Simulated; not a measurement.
# Al$_{2}$H$_{7}$NSi (SMILES [AlH2][N]([AlH2])[SiH3]): what the fields show

```xyz
11

Al    0.7755   -1.3544    1.8630
Al   -2.3228   -1.2822    1.2321
N    -0.5942   -1.1261    0.6798
Si   -0.2015   -0.7512   -1.0083
H     0.4282   -1.6901    3.3830
H     2.2638   -1.2027    1.3004
H    -2.5733   -1.6231    2.7715
H    -3.4942   -1.0744    0.1672
H    -1.4701   -0.5930   -1.8039
H     0.5889    0.5278   -1.1153
H     0.6193   -1.8483   -1.6365
```

Geometry: PBE-D3(BJ)/def2-SVP.

Method: isolated molecule in a Gaussian basis; Kohn-Sham density functional theory, functional PBE0.

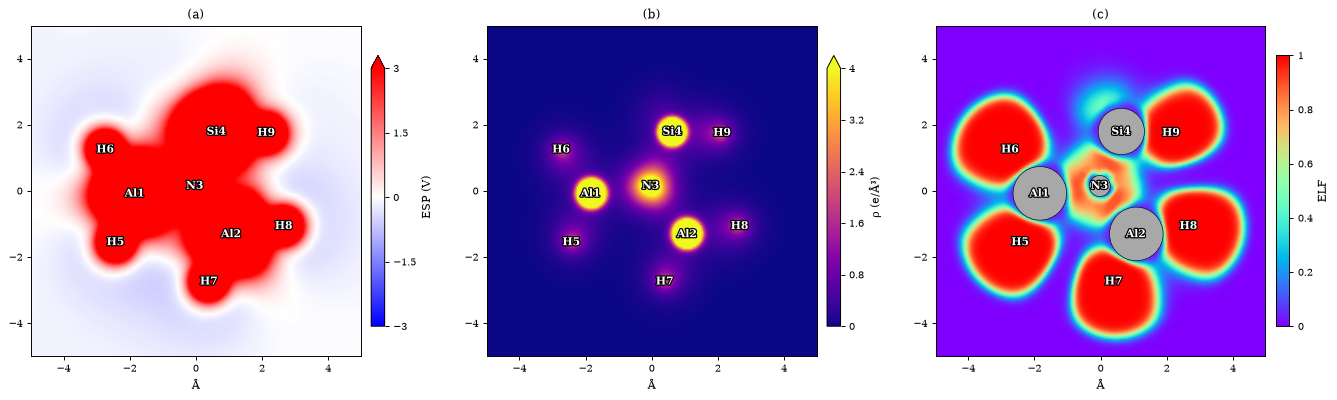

Figure 1. (a) electrostatic potential; (b) total electron density; (c) electron localisation function on the plane of atoms N3, Al1 and H6. Grey discs cover the atomic cores in the ELF map.

Question: What does the map show?

Answer:
- Atoms in the plane: Al, N, Si and H.
- Si–N (1.77 Å): the density is about 1 e/Å³ at the midpoint; the ELF peaks at about 0.90 between the atoms: a shared but strongly polarised pair.
- Al–N (1.82 Å): the density is about 0.77 e/Å³ at the midpoint; the ELF peaks at about 0.90 in the valence shell of N, 0.7 Å from its nucleus, and is about 0.55 at the midpoint.
- Si–H (1.51 Å): ρ at the midpoint is about 0.8 e/Å³; the ELF climbs to about 1 towards the hydrogen, as it does in any bond to H.
- Al–H (1.59 Å): the density is about 0.55 e/Å³ at the midpoint; the ELF climbs to about 1 towards the hydrogen.
- In this plane, outside the dense part of the molecule, the potential is most negative (−0.5 V) near H7.

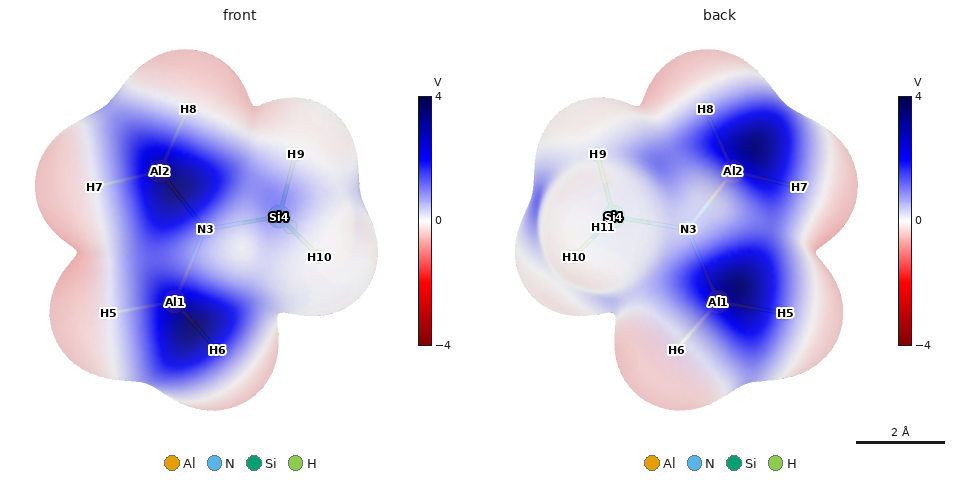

Figure 2. The molecular electrostatic potential painted on the density surface at 0.002 e/bohr³, seen from the front and from behind; red is negative and blue positive.

Question: Which sites attract a positive test charge, and which a negative one?

Answer: A positive charge is drawn to the negative regions and a negative charge to the positive ones. The most negative region (about −0.5 V) lies over H5 and H7, the most positive (about +3.5 V) over Al1 and Al2.

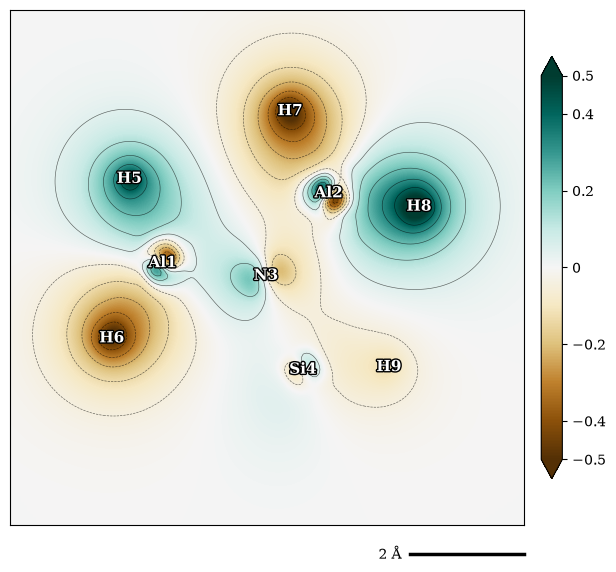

Figure 3. The HOMO−1 on the plane of atoms H5, Al1 and H6 (values in Å⁻³ᐟ²; the overall sign is arbitrary).

Question: Describe this orbital and give its energy.

Answer: By Hirshfeld shares it lies mainly on H8 (about 20 %), Al2 (about 20 %), H7 (about 15 %), H6 (about 15 %), Al1 (about 15 %) and H5 (about 10 %). Its energy is −8.29 eV.

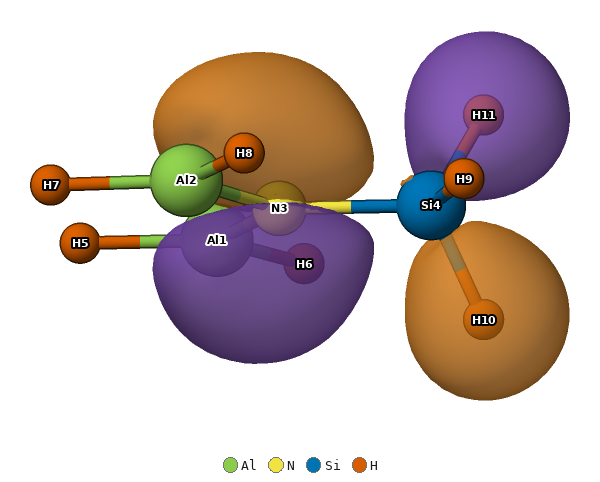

Figure 4. The HOMO at ±0.08 Å⁻³ᐟ² (orange and purple are the two phases), seen from one side.

Question: Where does this orbital lie, and at what energy?

Answer: Its weight (Hirshfeld) is mainly on N3 (about 50 %), Si4 (about 15 %), Al2 (about 10 %), H10 (about 10 %), H11 (about 10 %) and Al1 (about 10 %). Its energy is −8.00 eV.

The run behind this (11 atoms in its input) took 4.8 s of wall time on 2 threads of Intel Xeon 6975P-C (Granite Rapids). The command was `dft run input.yaml --threads 2 --pin off --max-ram 4350MiB --events-out events.jsonl --progress --plain --runs-dir runs`. The host was shared with other jobs. The program was a development build.
